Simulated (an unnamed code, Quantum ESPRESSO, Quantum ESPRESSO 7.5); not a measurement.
# Gate doping of puckered SnSe, 1 layer

How rigid are the bands of puckered SnSe, 1 layer under field-effect doping?

Method: plane-wave DFT, PBE, GBRV ultrasoft pseudopotentials (geometry by the unnamed code with PAW datasets; geometry under PBE), in Quantum ESPRESSO 7.5.

## 1. Set-up

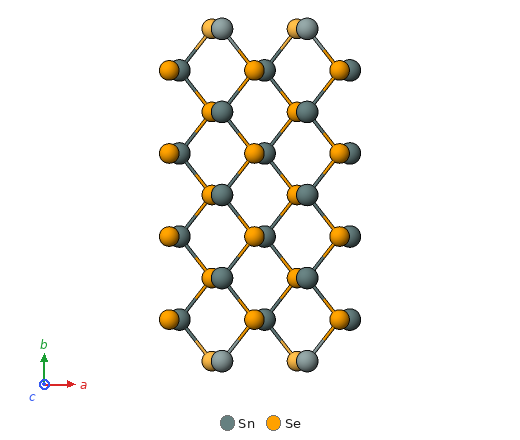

The starting structure, seen from above (tin teal, selenium orange). 2×3×1 cells are drawn. Some periodic images of atoms are drawn too.

The cell holds 4 atoms: 2 Sn and 2 Se. Cell: a = 4.400 Å, b = 4.290 Å, c = 24.794 Å, α = 90.0°, β = 90.0°, γ = 90.0°. It derives from SnSe. Vacuum lies along c.

## 2. Geometry from the unnamed code

The geometry comes first, from a plane-wave PAW code, so that the later runs on this slab share one structure.

Input file input.yaml:

```yaml
crystal:
  lattice:
    - [4.4, 0.0, 0.0]
    - [0.0, 4.29, 0.0]
    - [0.0, 0.0, 24.7936]
  atoms:
    - { symbol: Sn, position: [0.06, 0.0, 0.4436628807] }
    - { symbol: Se, position: [0.44, 0.5, 0.4476961797] }
    - { symbol: Se, position: [0.94, 0.0, 0.5523038203] }
    - { symbol: Sn, position: [0.56, 0.5, 0.5563371193] }
kpoints:
  mp_grid: { grid: [8, 8, 1] }
hamiltonian:
  xc: pbe
scf:
  occupations: { method: fermi_dirac, width: 0.05 }
  convergence: { dr2_threshold: 1.0e-08 }
efield:
  axis: 3
  dipole_correction: true
  ramp_position: 0.97
  ramp_width: 0.04
relax:
  f_tol: 0.01
  cell: { fix: [c, alpha, beta] }
output:
  write_potential: true
  write_density: true
  volumetric_format: npy
```

The run is started by

```
dft run input.yaml --threads 4 --pin off --max-ram 8192MiB --backend cpu --events-out ev --progress --plain --runs-dir out
```

Numbers of over 12 decimals in the logs are rounded to 6 here.

The program printed:

```text
Warning: relax.cell: scf.convergence.dr2_threshold = 1e-8 eV is looser than the 4e-10 eV advised for a relaxation that steers and ends on the stress (1e-10 eV for each atom of the cell: 4). What an SCF threshold leaves in a stress goes as its square root, and in the free energy as the threshold itself, and one threshold admits the most on a small cell: [figures from the program's tests cut] Set scf.convergence.dr2_threshold to 4e-10 eV or tighter. The threshold is an SCF's pass mark: one that does not reach it within its budget of iterations ends unconverged, or closes short of it on a stop that the run arms, and scf.convergence.dr2_threshold's page says what that costs each kind of run
Engine: dft, aarch64-unknown-linux-gnu
Pseudopotentials: kind: paw
Pseudopotential: Sn, paw, valence charge 14, recommended cutoff 420 eV (normal), Sn.paw
Pseudopotential: Se, paw, valence charge 16, recommended cutoff 420 eV (normal), Se.paw
Functional definition: PBE
  parameter kappa = 0.804
  parameter beta = 0.066725
  exchange = pbe_x(kappa = kappa, mu = beta*pi^2/3)
  correlation = pbe_c(beta = beta)
Crystal: 4 atoms, lattice volume = 468.004 Å³
Basis set: ecut = 420 eV, 9167 PW (Γ), exchange–correlation on 60×60×360 points (8 copies of the dense FFT grid, shifted against one another)
Bands: 36, of which v1, the nominal top of the filled ones, is band 30 counted from 1 (29 counted from 0)
Symmetry: 2 space group operations
k-points: 25 of 64 (time reversal used)
Non-local potential: Sn, projectors of the file, l = 0: 2, l = 1: 2, l = 2: 2, l = 3: 2
Non-local potential: Se, projectors of the file, l = 0: 2, l = 1: 2, l = 2: 3, l = 3: 1
PAW form: soft (Blöchl's): semilocal exchange-correlation on the pseudo side does not see the compensation charge
PAW one-centre angular grid: Sn, 590 points (default); XC on 64 Gauss nodes
PAW one-centre angular grid: Se, 590 points (default); XC on 64 Gauss nodes
Initial density: superposition of atomic densities (neutral atoms: chi_scale 0, normalization atom), corrected by the library's trained network
Initial wavefunctions: pseudopotential atomic-orbital guess
Functional: x = pbe(κ = 0.804, μ = 0.219515), c = pbe(β = 0.066725)
SCF iter   1: F=—  HF=-22987.985262 eV  |F-HF|=—  |Δ(HF+E_count)|=         —  Δρ=8.96e-4  dr2=6.30e-3  ethr=1.77e-3  p=-0.000 e·Å  D=-1.48e-6 V/Å  ΔV_dip=0.00 eV  dr2_dipole=1.59e-10  V_vac-E_F(+/−)=4.10/4.10 eV  ⟨swp⟩=8.0  Hψ=4141  notcnv=0
efield: sawtooth ramp at fractional position 0.9700 (set: `efield.ramp_position`, or a place that a band, a saddle search or an elastic batch's reference lends), width 0.0400; the density the first Hamiltonian is built on has a dipole p = -0.000 e·Å; the dipole correction subtracts the counter field D = -1.48e-6 V/Å, which shifts the + side's vacuum level by +0.00 eV against the − side's; the planar-averaged density in the ramp window peaks in size at 2.4e-6 e/Å³
preconditioner: auto → Resta (q_TF=auto, 1.937 Å⁻¹)  ε∞=1.8  [insulator: Δε(μ)=1.280 eV  Ē_g=8.505 eV  σ=0.050 eV  W_gap=1.00  n_scr=58 (ndim 8)  ℏωp=7.7 eV  f_vac=0.723  D(μ)=0.00/eV (n_scr^D=0)  ε∞_Penn≈1.8  vacuum switching on, ρ_ref=5.2e-3 e/Å³]
SCF iter   2: F=—  HF=-22987.984987 eV  |F-HF|=—  |Δ(HF+E_count)|=   2.75e-4  Δρ=4.49e-4  dr2=1.47e-3  ethr=1.05e-5  p=0.000 e·Å  D=1.40e-6 V/Å  ΔV_dip=-0.00 eV  dr2_dipole=2.63e-9  V_vac-E_F(+/−)=4.06/4.06 eV  ⟨swp⟩=2.2  Hψ=1650  notcnv=0  defer=15
SCF iter   3: F=—  HF=-22987.985119 eV  |F-HF|=—  |Δ(HF+E_count)|=   1.32e-4  Δρ=1.99e-4  dr2=2.50e-4  ethr=2.44e-6  p=-0.000 e·Å  D=-1.23e-5 V/Å  ΔV_dip=0.00 eV  dr2_dipole=1.09e-8  V_vac-E_F(+/−)=4.02/4.02 eV  ⟨swp⟩=2.0  Hψ=1331  notcnv=0  defer=15
SCF iter   4: F=—  HF=-22987.985307 eV  |F-HF|=—  |Δ(HF+E_count)|=   1.88e-4  Δρ=6.25e-5  dr2=2.95e-5  ethr=4.16e-7  p=0.000 e·Å  D=3.08e-5 V/Å  ΔV_dip=-0.00 eV  dr2_dipole=1.11e-7  V_vac-E_F(+/−)=4.00/4.00 eV  ⟨swp⟩=2.0  Hψ=1399  notcnv=0  defer=15
SCF iter   5: F=—  HF=-22987.985284 eV  |F-HF|=—  |Δ(HF+E_count)|=   2.30e-5  Δρ=2.62e-5  dr2=6.74e-6  ethr=4.92e-8  p=-0.000 e·Å  D=-6.20e-5 V/Å  ΔV_dip=0.00 eV  dr2_dipole=4.04e-7  V_vac-E_F(+/−)=4.00/4.00 eV  ⟨swp⟩=2.0  Hψ=1370  notcnv=0  defer=15
SCF iter   6: F=—  HF=-22987.985267 eV  |F-HF|=—  |Δ(HF+E_count)|=   1.67e-5  Δρ=1.57e-5  dr2=1.21e-5  ethr=1.12e-8  p=0.000 e·Å  D=1.64e-4 V/Å  ΔV_dip=-0.00 eV  dr2_dipole=2.93e-6  V_vac-E_F(+/−)=3.99/4.00 eV  ⟨swp⟩=2.2  Hψ=1286  notcnv=0  defer=16
SCF iter   7: F=—  HF=-22987.985266 eV  |F-HF|=—  |Δ(HF+E_count)|=   1.49e-6  Δρ=4.54e-6  dr2=1.15e-7  ethr=1.12e-8  p=-0.000 e·Å  D=-9.25e-6 V/Å  ΔV_dip=0.00 eV  dr2_dipole=7.00e-9  V_vac-E_F(+/−)=4.00/4.00 eV  ⟨swp⟩=2.0  Hψ=1001  notcnv=0  defer=16
SCF iter   8: F=-22987.985266 eV  HF=-22987.985266 eV  |F-HF|=9.68e-9  |Δ(HF+E_count)|=   2.12e-7  Δρ=1.01e-6  dr2=4.33e-9  ethr=1.67e-11  p=-0.000 e·Å  D=-1.73e-6 V/Å  ΔV_dip=0.00 eV  dr2_dipole=4.26e-11  V_vac-E_F(+/−)=4.00/4.00 eV  ⟨swp⟩=7.0  Hψ=5576  notcnv=0
SCF 1 converged in 8 iterations: F = -22987.985266 eV  dr2 = 4.33e-9
  greatest PAW one-centre occupation: 1.000 electrons in one spin orbital (limit 2), on the Se atom at site 2 (counted from 0), in its partial waves of l = 2
relax step   1: F+E_penalty+E_count = -22987.98526605 eV  Δ(F+E_penalty+E_count) = +0.000e0 eV  max|allowed force component| = 7.469e-1 eV/Å  Δτ_max = 0.0000 Å  P = +0.677 GPa  Ω = 468.004 Å³  fix = [c, alpha, beta]  reactions: c +0.190 GPa; beta -0.000 GPa/rad  (8 SCF iters, accepted)
Crystal: 4 atoms, lattice volume = 471.859 Å³
Basis set: ecut = 420 eV, 9263 PW (Γ), exchange–correlation on 60×60×360 points (8 copies of the dense FFT grid, shifted against one another)
Initial density: handed on by an earlier stage of this run
Initial wavefunctions: those handed on with the density
iter 1 solved again at ethr=2.29e-4 eV; its pass at ethr=3.10e-3 eV (dr2=1.38e-1 eV) is discarded
SCF iter   1: F=—  HF=-22988.141260 eV  |F-HF|=—  |Δ(HF+E_count)|=         —  Δρ=4.05e-3  dr2=1.39e-1  ethr=2.29e-4  p=-0.000 e·Å  D=-1.47e-6 V/Å  ΔV_dip=0.00 eV  dr2_dipole=1.39e-10  V_vac-E_F(+/−)=3.93/3.93 eV  ⟨swp⟩=1.2  Hψ=4820  notcnv=0
[...]
relax step   4: F+E_penalty+E_count = -22988.15768820 eV  Δ(F+E_penalty+E_count) = -1.116e-3 eV  max|allowed force component| = 1.363e-2 eV/Å  Δτ_max = 0.0153 Å  P = -0.006 GPa  Ω = 470.937 Å³  energy of the carried Pulay correction = -1.172e-4 eV  fix = [c, alpha, beta]  reactions: c +0.021 GPa; beta -0.000 GPa/rad  (7 SCF iters, accepted)
[...]
relax step   5: F+E_penalty+E_count = -22988.15790489 eV  Δ(F+E_penalty+E_count) = -2.167e-4 eV  max|allowed force component| = 1.080e-2 eV/Å  Δτ_max = 0.0033 Å  P = +0.007 GPa  Ω = 469.753 Å³  energy of the carried Pulay correction = -6.998e-5 eV  fix = [c, alpha, beta]  reactions: c +0.015 GPa; beta -0.000 GPa/rad  (7 SCF iters, accepted)
[...]
relax step   6: F+E_penalty+E_count = -22988.15804249 eV  Δ(F+E_penalty+E_count) = -1.376e-4 eV  max|allowed force component| = 2.316e-3 eV/Å  Δτ_max = 0.0045 Å  P = +0.008 GPa  Ω = 469.243 Å³  energy of the carried Pulay correction = -4.959e-5 eV  fix = [c, alpha, beta]  reactions: c +0.002 GPa; beta +0.000 GPa/rad  (6 SCF iters, accepted)
Initial wavefunctions: pseudopotential atomic-orbital guess (no wavefunctions were taken with the density)
iter 1 solved again at ethr=7.45e-7 eV; its pass at ethr=3.10e-3 eV (dr2=4.47e-4 eV) is discarded
SCF iter   1: F=—  HF=-22988.155256 eV  |F-HF|=—  |Δ(HF+E_count)|=         —  Δρ=7.15e-5  dr2=5.09e-7  ethr=7.45e-7  p=-0.000 e·Å  D=-2.93e-6 V/Å  ΔV_dip=0.00 eV  dr2_dipole=7.54e-11  V_vac-E_F(+/−)=3.88/3.88 eV  ⟨swp⟩=3.3  Hψ=5971  notcnv=0
efield: sawtooth ramp at fractional position 0.9700 (set: `efield.ramp_position`, or a place that a band, a saddle search or an elastic batch's reference lends), width 0.0400; the density the first Hamiltonian is built on has a dipole p = -0.000 e·Å; the dipole correction subtracts the counter field D = -2.93e-6 V/Å, which shifts the + side's vacuum level by +0.00 eV against the − side's; the planar-averaged density in the ramp window peaks in size at 6.4e-6 e/Å³
eigensolver tolerance schedule: the retry pair's looser diagonalisation over-reported the residual by 876.77 of it (diagonalisation noise at 0.27 of the residual, at the tolerance the schedule requests for it); recorded, not acted on — ethr = c·dr2/N_el stays at c = 1.0e-1
preconditioner: auto → Resta (q_TF=auto, 1.936 Å⁻¹)  ε∞=1.9  [insulator: Δε(μ)=1.129 eV  Ē_g=8.279 eV  σ=0.050 eV  W_gap=1.00  n_scr=54 (ndim 8)  ℏωp=7.7 eV  f_vac=0.725  D(μ)=0.00/eV (n_scr^D=0)  ε∞_Penn≈1.9  vacuum switching on, ρ_ref=5.0e-3 e/Å³]
SCF iter   2: F=—  HF=-22988.157015 eV  |F-HF|=—  |Δ(HF+E_count)|=   1.76e-3  Δρ=3.58e-5  dr2=1.34e-7  ethr=8.48e-10  p=-0.000 e·Å  D=-5.03e-6 V/Å  ΔV_dip=0.00 eV  dr2_dipole=2.10e-10  V_vac-E_F(+/−)=3.88/3.88 eV  ⟨swp⟩=3.0  Hψ=1817  notcnv=0
SCF iter   3: F=—  HF=-22988.158055 eV  |F-HF|=—  |Δ(HF+E_count)|=   1.04e-3  Δρ=3.68e-6  dr2=4.59e-8  ethr=2.24e-10  p=0.000 e·Å  D=3.92e-6 V/Å  ΔV_dip=-0.00 eV  dr2_dipole=7.29e-9  V_vac-E_F(+/−)=3.87/3.87 eV  ⟨swp⟩=3.0  Hψ=1550  notcnv=0
SCF iter   4: F=—  HF=-22988.158088 eV  |F-HF|=—  |Δ(HF+E_count)|=   3.31e-5  Δρ=1.08e-6  dr2=3.51e-8  ethr=7.66e-11  p=-0.000 e·Å  D=-1.19e-5 V/Å  ΔV_dip=0.00 eV  dr2_dipole=8.15e-9  V_vac-E_F(+/−)=3.88/3.87 eV  ⟨swp⟩=3.4  Hψ=1579  notcnv=0
SCF iter   5: F=-22988.158091 eV  HF=-22988.158091 eV  |F-HF|=5.65e-7  |Δ(HF+E_count)|=   2.56e-6  Δρ=4.07e-7  dr2=1.33e-9  ethr=1.67e-11  p=-0.000 e·Å  D=-4.56e-6 V/Å  ΔV_dip=0.00 eV  dr2_dipole=7.35e-11  V_vac-E_F(+/−)=3.88/3.87 eV  ⟨swp⟩=9.3  Hψ=5554  notcnv=0
SCF 7 converged in 5 iterations: F = -22988.158091 eV  dr2 = 1.33e-9
relax step   7: F+E_penalty+E_count = -22988.15809129 eV  Δ(F+E_penalty+E_count) = -4.880e-5 eV  max|allowed force component| = 2.317e-3 eV/Å  Δτ_max = 0.0000 Å  P = +0.008 GPa  Ω = 469.243 Å³  fix = [c, alpha, beta]  reactions: c +0.001 GPa; beta +0.000 GPa/rad  stress off target by 1.92e-2 GPa on what of the cell is left free  SCF on the basis re-selected at this cell (its energy is not comparable with the rows above)  (5 SCF iters)
basis re-selected at this cell: Δ(F+E_penalty+E_count) = -4.880e-5 eV, ΔP = -0.001 GPa vs the last step (what re-selecting the basis moved, of the pressure what is left beyond the Pulay correction that the steps carried, after the strain that the cell walked since its last selection, with what the two solves' SCF thresholds leave and, on support functions, any second-order correction that the steps lacked; it is no m [...]
WARN: The input density's exchange-correlation potential varies sharply where the density is thin. Do not read a vacuum level from v_tot or v_xc, or from such a field of the output density. On a cell that repeats whose density bears no net charge and no dipole along the vacuum's axis use v_es (v_loc + v_h of the components); under efield.dipole_correction with no amplitude use v_es + v_field, which holds any external [...]
SCF converged after 5 iterations
Free energy (F): -22988.158091 eV
Harris-Foulkes:  -22988.158091 eV  (|F-HF|=5.65e-7)
Internal energy: -22988.158090 eV  (E = F + TS)
E sigma→0 (E₀):  -22988.158091 eV
Entropy (-TS):   -0.000001 eV (-0.000 meV/atom)
Fermi energy:    -0.836018 eV
Dipole field:    D = 0.000003 V/Å  (p = 0.000008 e·Å, saw-weighted, corrected)
Work function:   Φ+ = 3.8750 eV   Φ− = 3.8751 eV
Levels:          The Fermi level and band energies are counted from a zero that moves with the ramp; work functions are not
--- Per-component energies (eV) ---
  E_band       = -1553.123180
  E_kinetic    = 605.829754
  E_local      = -52281.047066  (includes V_loc(G=0)·N_el)
  E_nonlocal   = -1257.172968
  E_hartree    = 26014.744204
  E_xc         = -973.943517
  E_vxc        = -387.972757  (∫ρ·V_xc dr)
  E_paw        = -12088.803234  (= ΣΔE_a)
  E_vpaw       = -262.254627  (= ΣTr[D̂ρ^β])
  E_aug_tail   = -0.001194  (compensation charges beyond the density's cutoff)
  E_efield     = 0.000000  (sawtooth field / dipole correction)
  E_vefield    = -0.000044  (∫n·V_field dr)
  E_ewald      = 16992.235930
  E_smearing   = -0.000001  (= −TS)
  E_closure    = -0.000000  (closes the sum)
  Σ components = -22988.158091   (vs F -22988.158091, Δ=0.00e0)
--- Forces (eV/Å), atoms counted from 1 ---
  atom   1  Sn    -0.00231579    -0.00000000    -0.00099737
  atom   2  Se     0.00231704     0.00000000    -0.00048118
  atom   3  Se     0.00231253     0.00000000     0.00038540
  atom   4  Sn    -0.00231545    -0.00000000     0.00109057
  max |Σ_I F_I| component: 2.57e-6 eV/Å
--- Stress (GPa, compression-positive) ---
        0.002704      -0.000000      -0.000002
       -0.000000       0.019243      -0.000000
       -0.000002      -0.000000       0.001388
  P = ⅓ Tr σ = 0.0078 GPa (0.078 kbar)
--- Band table (eV; the first three rows and the last of 25) ---
  k-point 0: bands = [... 26 lower, -4.3427, -3.1801, -3.1683, -1.9462, 0.1777, 1.9003, 2.4139, 2.5561, ... 2 higher]
  k-point 1: bands = [... 26 lower, -4.1537, -3.1699, -2.8242, -1.9977, 0.2282, 1.9325, 2.1291, 2.1869, ... 2 higher]
  k-point 2: bands = [... 26 lower, -3.7669, -3.0176, -2.2029, -2.1729, 0.4313, 0.7315, 1.3321, 1.9072, ... 2 higher]
  k-point 24: bands = [... 26 lower, -4.6404, -4.6404, -3.0738, -3.0738, 1.8918, 1.8919, 3.4509, 3.4509, ... 2 higher]
--- Relaxed structure (6 steps of the walk, 6 accepted, 1 SCFs on fresh bases) ---
  F+E_penalty+E_count = -22988.15809129 eV   max|allowed force component| = 2.317e-3 eV/Å   (the final SCF, on the basis selected at the relaxed cell)
  cell:  # Å, volume = 469.2430 Å³
    - [4.421304, 0.0, 0]
    - [0.0, 4.280631, 0.0]
    - [0, 0.0, 24.7936]
  atoms:
    - { symbol: Sn, position: [0.028901, 0.0, 0.444342] }
    - { symbol: Se, position: [0.471099, 0.5, 0.446252] }
    - { symbol: Se, position: [0.971099, 0.0, 0.553748] }
    - { symbol: Sn, position: [0.528901, 0.5, 0.555658] }
```

Run time: 50 s. Hardware: 4 threads of Arm Neoverse V2, shared host; peak memory 0.9 GiB.

The steps of the relaxation:

```
step  energy less that of the first step (eV)  largest force component (eV/Å)  pressure (GPa)  volume (Å³)
   1                                   0.0000                          0.7469            0.68       468.00
   2                                  -0.1246                          0.4404           -0.40       471.86
   3                                  -0.1713                          0.0337           -0.05       471.40
   4                                  -0.1724                          0.0136           -0.01       470.94
   5                                  -0.1726                          0.0108            0.01       469.75
   6                                  -0.1728                          0.0023            0.01       469.24
  7*                                  -0.1728                          0.0023            0.01       469.24
```

Relaxation steps marked * repeat the geometry before them on a plane-wave basis chosen anew for their cell, so energy and pressure can jump there.

Forces are held to the 2 operations that the run works with; a distortion that breaks them can't arise in this run.

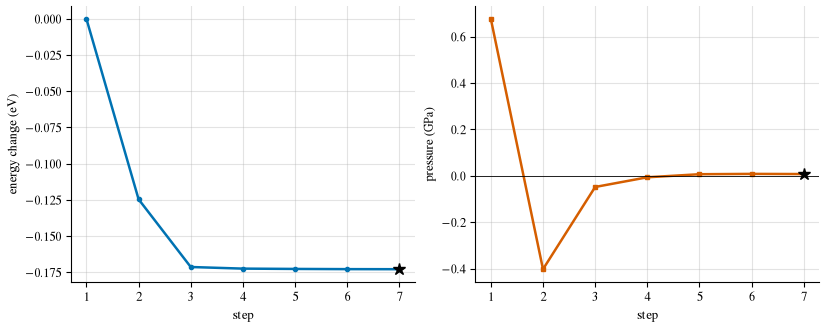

Energy and pressure along the relaxation. Stars mark steps on a basis chosen anew.

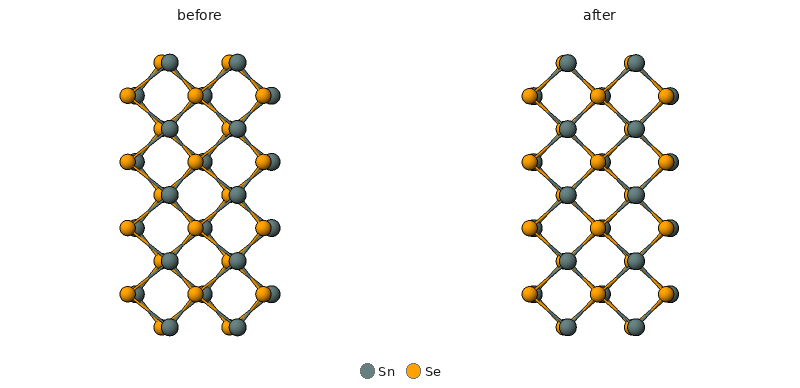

The structure before and after the relaxation, drawn at the same scale.

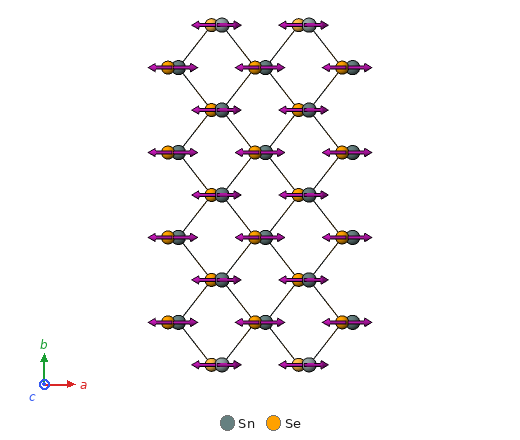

Displacements in the relaxation, exaggerated, measured against the changing cell; the longest in the cell stands for 0.14 Å. 2×3×1 cells are drawn. Some periodic images of atoms are drawn too.

```
cell as run  before  after  change
      a (Å)   4.400  4.421  +0.5 %
      b (Å)   4.290  4.281  -0.2 %
```

The atoms that moved most (Å, along periodic axes as changes of fractional coordinates times the final cell, across vacuum about the mean position):

```
atom      dx     dy      dz  length
 Se3   0.138  0.000   0.036   0.142
 Se2   0.137  0.000  -0.036   0.142
 Sn1  -0.137  0.000   0.017   0.139
 Sn4  -0.137  0.000  -0.017   0.139
```

Final coordinates:

```xyz
4
Lattice="4.4213 0.0000 0.0000 0.0000 4.2806 0.0000 0.0000 0.0000 24.7936" Properties=species:S:1:pos:R:3
Sn    0.1278    0.0000   11.0168
Se    2.0829    2.1403   11.0642
Se    4.2935    0.0000   13.7294
Sn    2.3384    2.1403   13.7768
```

Read from the output:

```
free energy                                                      : -22988.1581 eV
Fermi energy                                                     : -0.8360 eV
gap by band count                                                : 1.129 eV
symmetry operations                                              : 2
dipole along the normal                                          : 7.71e-6 e·Å
vacuum level at the upper face over a Fermi level inside the gap : 3.875 eV
vacuum level at the lower face over a Fermi level inside the gap : 3.875 eV
```

(Continued in part 2 of 7.)

[Logs are printed without paths, hosts, clocks, repeated set-up lines and the standing remarks that a program may print on its own settings, such as how far it seeks lower states.]

[Hosts, paths, dates, database ids (printed as entryN), source tags and the programs' standing remarks are cut or masked in the printed files.]

[Maps of the electrostatic potential energy from the unnamed code leave out the sawtooth potential of an applied field or a dipole correction, so their vacuum need not be flat; planar profiles and work functions include it.]
